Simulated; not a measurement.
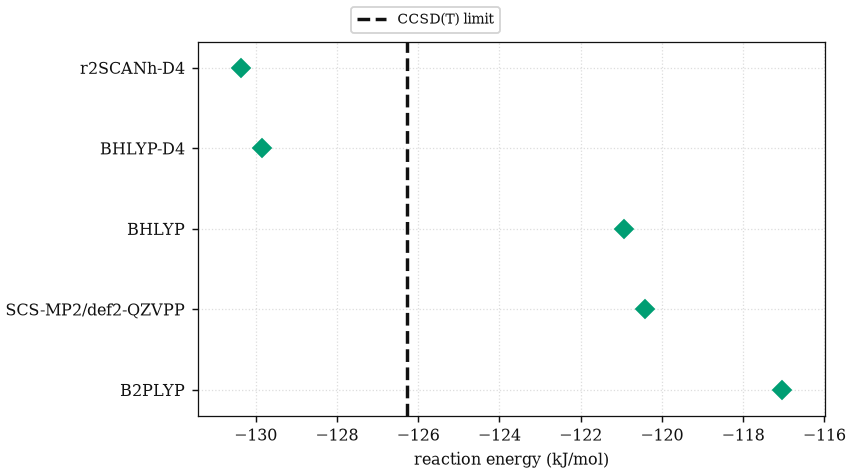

Electronic reaction energy of NH₃ (N) + AlH₃O₃ ([OH][Al]([OH])[OH]) → AlNH₆O₃ ([NH3+][Al-]([OH])([OH])[OH]) (SMILES in brackets) at several levels (functionals in def2-TZVPP unless a basis is named), isolated molecules at PBE0-D4 triple-zeta geometries, minima by their frequencies, no zero-point or thermal terms. The line is frozen-core CCSD(T) at the basis limit (MP2 extrapolated from triple and quadruple zeta, plus CCSD(T) less MP2 in a smaller set). B2PLYP holds a correlation term that converges slowly with the basis, so part of the distance to the limit is basis error. No dispersion term is added to BHLYP and B2PLYP. The distance of SCS-MP2/def2-QZVPP to the limit includes basis error.

Question: Which level comes closest to the line (CCSD(T) limit), and which misses most?

Answer: Closest BHLYP-D4 (−129.8 kJ/mol), against −126.3 kJ/mol; farthest B2PLYP (−117.0 kJ/mol).

Question: Give the values.

Answer:
```
             level  kJ/mol  less CCSD(T) limit
        r2SCANh-D4  −130.4                −4.1
          BHLYP-D4  −129.8                −3.6
             BHLYP  −120.9                 5.3
SCS-MP2/def2-QZVPP  −120.4                 5.8
            B2PLYP  −117.0                 9.2
     CCSD(T) limit  −126.3                 0.0
```
